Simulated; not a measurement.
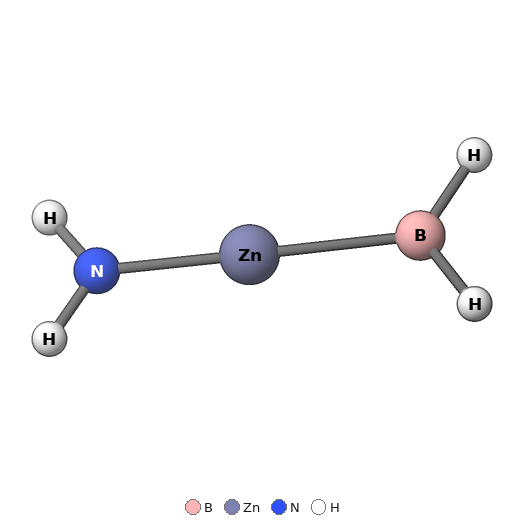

Starting geometry of the run.

Input:

```yaml
crystal:
  periodic: [false, false, false]
  atoms:
    - {symbol: B, position_ang: [-1.596135, 0.186388, -1.051780]}
    - {symbol: Zn, position_ang: [0.098893, -0.010122, 0.057657]}
    - {symbol: N, position_ang: [1.619810, -0.177517, 1.030427]}
    - {symbol: H, position_ang: [-2.038605, -0.708696, -1.715516]}
    - {symbol: H, position_ang: [-2.226628, 1.205653, -1.086709]}
    - {symbol: H, position_ang: [2.149367, -1.028142, 1.127285]}
    - {symbol: H, position_ang: [1.993288, 0.532426, 1.638636]}
basis:
  gaussian: {orbitals: "6-31G*"}
hamiltonian: {xc: {name: PBE}, dispersion: d3bj}
md: {timestep: 0.5 fs, n_steps: 20, ensemble: nvt_nose_hoover, temperature: 300, initial_velocities: maxwell_boltzmann, seed: 161}
```

It was started with:

```sh
dft run in.yaml --threads 2 --pin off --events-out ev --progress --plain --max-ram 4352MiB
```

Output (its end):

```
mean field -50630.61461084 eV, -1860.6407682854 hartree, gradient 1.2e-5 eV, S^2 0.000000; 1 other end points of the search recorded, 0 dependent functions left out
the calculation of the forces begins
reference -50630.61465167 eV, -1860.6407697855 hartree; 23, 23 occupied and 51, 51 virtual orbitals, 887 factors
md step    20: t =    10.00 fs  T =   265.9 K  F+E_penalty+E_count = -50630.70855244 eV  E_kin = 0.171821 eV  conserved = -50630.53678181 eV  (29 SCF iters)
Total energy: -50630.70859326 eV, -1860.6442220755 hartree
Atom 0 at    -1.529715     0.154585    -1.054893 Å, force     0.721574    -0.567386     0.001365 eV/Å
Atom 1 at     0.090987     0.004903     0.079963 Å, force    -1.195082    -0.051933    -0.746495 eV/Å
Atom 2 at     1.592114    -0.210146     0.951529 Å, force     0.402689     0.096191     0.248487 eV/Å
Atom 3 at    -1.847125    -0.750460    -1.791532 Å, force    -0.009728    -0.114928     0.076734 eV/Å
Atom 4 at    -2.206027     1.107663    -1.167326 Å, force    -0.468840     0.719142     0.048086 eV/Å
Atom 5 at     2.111918    -1.059450     1.101273 Å, force     0.238413    -0.560347    -0.013586 eV/Å
Atom 6 at     2.004007     0.523443     1.504206 Å, force     0.310974     0.479261     0.385410 eV/Å
Dipole moment:     0.231916    -0.017550     0.208485 e Å
```

The run converged.

The run behind this (7 atoms in its input) took 26 s on 2 threads of Arm Neoverse V1. The host was shared, and the program was a development build.
